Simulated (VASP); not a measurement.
# PbTe in VASP: how settings move the PBEsol relaxation

The PBEsol relaxation of PbTe in the rocksalt structure is repeated with altered inputs. Which of them can be trusted?

Program: VASP 6.6.1. PAW datasets, plane waves. (Simulation; spin polarisation is off.)

### 1 The cell

The cell comes from an earlier relaxation with PBE in another program.

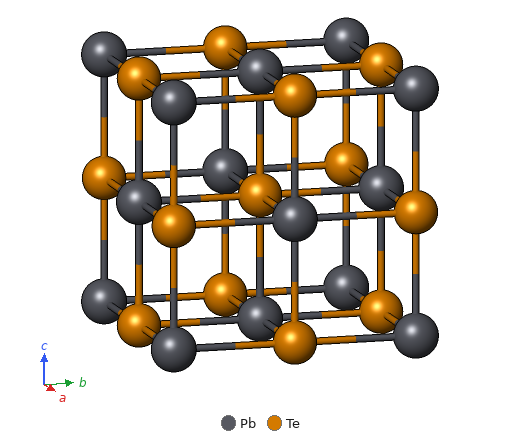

The structure, slightly off an axis: lead dark grey, tellurium orange. The conventional cell is drawn.

Structure file:

```cif
data_structure
_symmetry_space_group_name_H-M 'P 1'
_symmetry_Int_Tables_number 1
_cell_length_a 4.6452
_cell_length_b 4.6452
_cell_length_c 4.6452
_cell_angle_alpha 60.000
_cell_angle_beta 60.000
_cell_angle_gamma 60.000
_cell_volume 70.88
loop_
_atom_site_label
_atom_site_type_symbol
_atom_site_fract_x
_atom_site_fract_y
_atom_site_fract_z
_atom_site_occupancy
Pb1 Pb 0.00000 0.00000 0.00000 1
Te1 Te 0.50000 0.50000 0.50000 1
```

The PBEsol run on sound settings gave: energy (σ→0) -8.2602 eV, final volume 33.449 Å³/atom.

### 2 Altered input 1

The input, INCAR:

```
ENCUT = 600.000000
SIGMA = 0.020000
EDIFF = 1.00e-07
EDIFFG = -5.00e-03
GGA = PS
PREC = Accurate
ISMEAR = -1
NBANDS = 17
NELM = 120
NSW = 40
LASPH = .TRUE.
LCHARG = .FALSE.
LWAVE = .FALSE.
LREAL = .FALSE.
IBRION = 2
POTIM = 0.8
ISIF = 7
```

The input, KPOINTS:

```
KPOINTS created by Atomic Simulation Environment
0
Gamma
6 6 6
0 0 0
```

The input, POSCAR:

```
Pb Te
 1.0000000000000000
     0.0000000000000000    3.2846542105862091    3.2846542105862091
     3.2846542105862091    0.0000000000000000    3.2846542105862091
     3.2846542105862091    3.2846542105862091    0.0000000000000000
 Pb  Te
   1   1
Cartesian
  0.0000000000000000 -0.0000000000000000 -0.0000000000000000
  3.2846542105862091  3.2846542105862091  3.2846542105862091
```

Potentials: the recommended PBE PAW datasets, 20 valence electrons in the neutral cell.

Started as:

```sh
$ mpirun -np 1 vasp_std
```

Printed to the terminal (iteration lines stand in OSZICAR):

```text
POSCAR found type information on POSCAR PbTe
 POSCAR found :  2 types and       2 ions
 -----------------------------------------------------------------------------
|                                                                             |
|                                                                             |
|     You enforced a specific xc type in the INCAR file but a different       |
|     I HOPE YOU KNOW WHAT YOU ARE DOING!                                     |
|                                                                             |
 -----------------------------------------------------------------------------

 LDA part: xc-table for (Slater+PW92), standard interpolation
 POSCAR, INCAR and KPOINTS ok, starting setup
 FFT: planning ... GRIDC
 FFT: planning ... GRID_SOFT
 FFT: planning ... GRID
 WAVECAR not read
 entering main loop
 curvature:   0.00 expect dE= 0.000E+00 dE for cont linesearch  0.000E+00
 search vector abs. value=  0.118E+00
 bond charge predicted
 trial-energy change:    0.008070  1 .order    0.014772   -0.118489    0.148032
 bond charge predicted
 curvature:  -0.22 expect dE=-0.334E-05 dE for cont linesearch -0.334E-05
 ZBRENT: interpolating
 opt :   0.4919  next Energy=    -8.260373 (dE=-0.299E-01)
 bond charge predicted
 curvature:  -0.21 expect dE=-0.237E-05 dE for cont linesearch -0.237E-05
 search vector abs. value=  0.115E-04
 reached required accuracy - stopping structural energy minimisation
```

OSZICAR:

```text
N       E                     dE             d eps       ncg     rms          rms(c)
DAV:   1     0.162056875774E+03    0.16206E+03   -0.98660E+03   544   0.123E+03
DAV:   2     0.281968131097E+01   -0.15924E+03   -0.15359E+03   570   0.308E+02
DAV:   3    -0.806483516115E+01   -0.10885E+02   -0.10826E+02   724   0.871E+01
DAV:   4    -0.836121642106E+01   -0.29638E+00   -0.29622E+00   702   0.159E+01
DAV:   5    -0.837283770544E+01   -0.11621E-01   -0.11621E-01   778   0.274E+00    0.300E+00
DAV:   6    -0.823622974133E+01    0.13661E+00   -0.30353E-01   807   0.391E+00    0.183E+00
DAV:   7    -0.822996887873E+01    0.62609E-02   -0.77555E-02   658   0.139E+00    0.863E-01
DAV:   8    -0.823061915025E+01   -0.65027E-03   -0.91256E-03   703   0.956E-01    0.134E-01
DAV:   9    -0.823043018452E+01    0.18897E-03   -0.15984E-03   798   0.382E-01    0.528E-02
DAV:  10    -0.823043263166E+01   -0.24471E-05   -0.13020E-04   711   0.928E-02    0.222E-02
DAV:  11    -0.823043375519E+01   -0.11235E-05   -0.24245E-05   705   0.352E-02    0.953E-03
DAV:  12    -0.823043389758E+01   -0.14239E-06   -0.15418E-06   748   0.119E-02    0.809E-03
DAV:  13    -0.823043365910E+01    0.23848E-06   -0.13244E-07   481   0.332E-03    0.430E-03
DAV:  14    -0.823043363692E+01    0.22178E-07   -0.17396E-07   396   0.301E-03
   1 F= -.82304336E+01 E0= -.82304336E+01  d E =-.823043E+01
       N       E                     dE             d eps       ncg     rms          rms(c)
DAV:   1    -0.109401167489E+02   -0.27097E+01   -0.71615E+01   685   0.114E+02    0.917E+00
DAV:   2    -0.856527883865E+01    0.23748E+01   -0.47538E+00   694   0.412E+01    0.311E+00
DAV:   3    -0.821720491262E+01    0.34807E+00   -0.13495E+00   695   0.171E+01    0.543E-01
DAV:   4    -0.822045620319E+01   -0.32513E-02   -0.30983E-02   559   0.125E+00    0.494E-01
DAV:   5    -0.822219233271E+01   -0.17361E-02   -0.35766E-03   623   0.561E-01    0.193E-01
DAV:   6    -0.822237476653E+01   -0.18243E-03   -0.53777E-04   675   0.189E-01    0.301E-02
DAV:   7    -0.822236496144E+01    0.98051E-05   -0.44451E-05   608   0.437E-02    0.161E-02
DAV:   8    -0.822236382102E+01    0.11404E-05   -0.27111E-06   688   0.121E-02    0.514E-03
DAV:   9    -0.822236362851E+01    0.19251E-06   -0.38748E-07   608   0.477E-03    0.159E-03
DAV:  10    -0.822236368968E+01   -0.61173E-07   -0.31673E-08   440   0.105E-03
   2 F= -.82223637E+01 E0= -.82223637E+01  d E =0.806995E-02
       N       E                     dE             d eps       ncg     rms          rms(c)
DAV:   1    -0.894434093575E+01   -0.72198E+00   -0.22076E+01   676   0.780E+01    0.443E+00
DAV:   2    -0.836888663932E+01    0.57545E+00   -0.11508E+00   698   0.169E+01    0.166E+00
DAV:   3    -0.826033747646E+01    0.10855E+00   -0.45246E-01   683   0.972E+00    0.326E-01
DAV:   4    -0.826050557626E+01   -0.16810E-03   -0.80329E-03   582   0.902E-01    0.254E-01
DAV:   5    -0.826043169568E+01    0.73881E-04   -0.18687E-03   687   0.426E-01    0.923E-02
DAV:   6    -0.826036976937E+01    0.61926E-04   -0.21073E-04   702   0.219E-01    0.268E-02
DAV:   7    -0.826036916562E+01    0.60375E-06   -0.19070E-05   716   0.622E-02    0.269E-03
DAV:   8    -0.826036954835E+01   -0.38273E-06   -0.55313E-07   765   0.809E-03    0.233E-03
DAV:   9    -0.826036933523E+01    0.21312E-06   -0.57317E-08   436   0.227E-03    0.318E-04
DAV:  10    -0.826036942236E+01   -0.87128E-07   -0.89991E-09   293   0.123E-03
   3 F= -.82603694E+01 E0= -.82603694E+01  d E =-.299358E-01
       N       E                     dE             d eps       ncg     rms          rms(c)
DAV:   1    -0.826061213182E+01   -0.24280E-03   -0.72478E-03   684   0.131E+00    0.833E-02
DAV:   2    -0.826040502690E+01    0.20710E-03   -0.39279E-04   700   0.318E-01    0.305E-02
DAV:   3    -0.826036982119E+01    0.35206E-04   -0.14562E-04   691   0.174E-01    0.568E-03
DAV:   4    -0.826037058320E+01   -0.76201E-06   -0.25452E-06   557   0.149E-02    0.453E-03
DAV:   5    -0.826037146840E+01   -0.88520E-06   -0.70397E-07   672   0.820E-03    0.129E-03
DAV:   6    -0.826037142159E+01    0.46807E-07   -0.63911E-08   288   0.414E-03
   4 F= -.82603714E+01 E0= -.82603714E+01  d E =-.299378E-01
```

From OUTCAR:

```text
k-points           NKPTS =     16   k-points in BZ     NKDIM =     16   number of bands    NBANDS=     17

   NELECT =      20.0000    total number of electrons

   dimension x,y,z NGX =    40 NGY =   40 NGZ =   40
   dimension x,y,z NGXF=    80 NGYF=   80 NGZF=   80

  energy-cutoff  :      600.00
  volume of cell :       66.87
      direct lattice vectors                 reciprocal lattice vectors
     0.000000000  3.221573512  3.221573512    -0.155203660  0.155203660  0.155203660
     3.221573512  0.000000000  3.221573512     0.155203660 -0.155203660  0.155203660
     3.221573512  3.221573512  0.000000000     0.155203660  0.155203660 -0.155203660

 k-points in reciprocal lattice and weights: KPOINTS created by Atomic Simulation Env
   0.00000000  0.00000000  0.00000000       0.005
   0.16666667  0.00000000  0.00000000       0.037
   0.33333333  0.00000000  0.00000000       0.037
   0.50000000  0.00000000  0.00000000       0.019
   0.16666667  0.16666667  0.00000000       0.028
   0.33333333  0.16666667  0.00000000       0.111
   0.50000000  0.16666667  0.00000000       0.111
  -0.33333333  0.16666667  0.00000000       0.111
[... 8 more k-points ...]

 E-fermi :   5.8992

 k-point     1 :       0.0000    0.0000    0.0000
  band No.  band energies     occupation
      1     -11.0719      2.00000
      2     -11.0719      2.00000
      3     -11.0603      2.00000
      4     -11.0603      2.00000
      5     -11.0603      2.00000
      6      -6.5334      2.00000
      7      -0.0194      2.00000
      8       4.2068      2.00000
      9       4.2068      2.00000
     10       4.2068      2.00000
     11       9.6401      0.00000
     12       9.6401      0.00000
     13       9.6401      0.00000
     14      11.3112      0.00000
     15      11.3112      0.00000
     16      11.3112      0.00000
     17      12.7762      0.00000

 k-point     2 :       0.1667    0.0000    0.0000
  band No.  band energies     occupation
      1     -11.0754      2.00000
      2     -11.0754      2.00000
      3     -11.0596      2.00000
      4     -11.0562      2.00000
      5     -11.0562      2.00000
      6      -6.2933      2.00000
      7      -0.7669      2.00000
      8       4.2791      2.00000
      9       4.2791      2.00000
     10       4.6046      2.00000
     11       8.4290      0.00000
     12       8.6908      0.00000
     13       8.6908      0.00000
     14      11.1362      0.00000
     15      11.8246      0.00000
     16      11.8246      0.00000
     17      14.4810      0.00000

 k-point     3 :       0.3333    0.0000    0.0000
  band No.  band energies     occupation
      1     -11.0835      2.00000
      2     -11.0835      2.00000
      3     -11.0585      2.00000
      4     -11.0468      2.00000
      5     -11.0468      2.00000
      6      -5.6361      2.00000
      7      -2.1939      2.00000
      8       4.4968      2.00000
      9       4.4968      2.00000
     10       5.1820      2.00000
     11       6.9720      0.00000
     12       7.3860      0.00000
     13       7.3860      0.00000
     14      12.0893      0.00000
     15      13.1977      0.00000
     16      13.1977      0.00000
     17      16.5371      0.00000

[... the tables of k-points 4 to 16 left out ...]

  Total        0.0099756      0.0099756      0.0099756      0.0000000      0.0000000     -0.0000000
  in kB        0.2390103      0.2390103      0.2390103      0.0000000      0.0000000     -0.0000000
  external PRESSURE =       0.2390103 kB  Pullay stress =       0.0000000 kB

 POSITION                                       TOTAL-FORCE (eV/Angst)
 -----------------------------------------------------------------------------------
      0.00000      0.00000      0.00000         0.000000      0.000000      0.000000
      3.22157      3.22157      3.22157         0.000000      0.000000      0.000000
 -----------------------------------------------------------------------------------
    total drift:                                0.000000     -0.000000     -0.000000

  FREE ENERGIE OF THE ION-ELECTRON SYSTEM (eV)
  ---------------------------------------------------
  free  energy   TOTEN  =        -8.2603714216 eV

  energy  without entropy=       -8.2603714193  energy(sigma->0) =       -8.26037142
```

CONTCAR

```
Pb Te
   1.00000000000000
     0.0000000000000000    3.2215735118485482    3.2215735118485482
     3.2215735118485482    0.0000000000000000    3.2215735118485482
     3.2215735118485482    3.2215735118485482    0.0000000000000000
  Pb              Te
     1     1
Direct
     0.0000000000000000    0.0000000000000000    0.0000000000000000
     0.5000000000000000    0.5000000000000000    0.5000000000000000

  0.00000000E+00  0.00000000E+00  0.00000000E+00
  0.00000000E+00  0.00000000E+00  0.00000000E+00
```

Wall time 84 s (1 MPI rank of Intel Xeon Platinum 8488C, shared host); peak memory 0.26 GiB.

The path of the relaxation:

```csv
step,energy change (meV/atom),largest force (eV/Å),pressure (GPa),volume (Å³/atom)
1,0.0,0.0000,-2.29,35.438
2,4.0,0.0000,3.22,31.447
3,-15.0,0.0000,-0.03,33.474
4,-15.0,0.0000,0.02,33.435
```

Changed: IBRION = 2, POTIM = 0.8, ISIF = 7. The run ends normally. Against the reference the energy moves by -0.1 meV/atom.

### 3 Side by side

| run | changed | ending | energy change (meV/atom) | volume (Å³/atom) | electronic steps | time | usable |
| --- | --- | --- | --- | --- | --- | --- | --- |
| ref. | – | converged | 0 | 33.449 | – | – | yes |
| 1 | IBRION = 2, POTIM = 0.8, ISIF = 7 | converged | -0.1 | 33.435 | 40 | 84 s | yes |

**Reading.** The altered input gave usable results. «IBRION = 2, POTIM = 0.8, ISIF = 7» moves the energy by -0.1 meV/atom.
